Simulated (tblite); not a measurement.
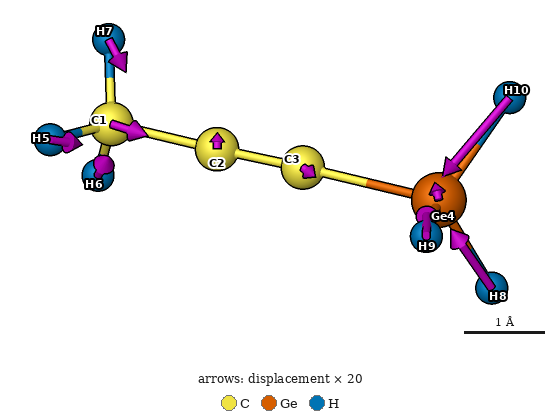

A relaxation of C3H6Ge. The starting structure is drawn; purple arrows show the displacements, magnified 20 times. The two geometries are superimposed by the best rigid fit.

The picture is a ball-and-stick view, seen from a free direction.

Theory: tblite, GFN2-xTB geometry optimisation, gas phase. 

Atoms of which element are displaced furthest, and by how much?

Hydrogen: up to 0.066 Å, against 0.027 Å for carbon.

Describe the change and its energy.

Over 16 geometry steps the energy falls by 0.105 eV. The largest move after the best rigid fit is that of H10, 0.066 Å. By element the largest moves are H 0.066 Å, C 0.027 Å, Ge 0.013 Å. Among the contacts that change: Ge4–H10 1.566 → 1.492 Å, Ge4–H8 1.538 → 1.492 Å, C1–C2 1.476 → 1.446 Å, C3–Ge4 1.902 → 1.885 Å. The run took 0.04 s on 1 thread of Arm Neoverse V2, on a shared host.
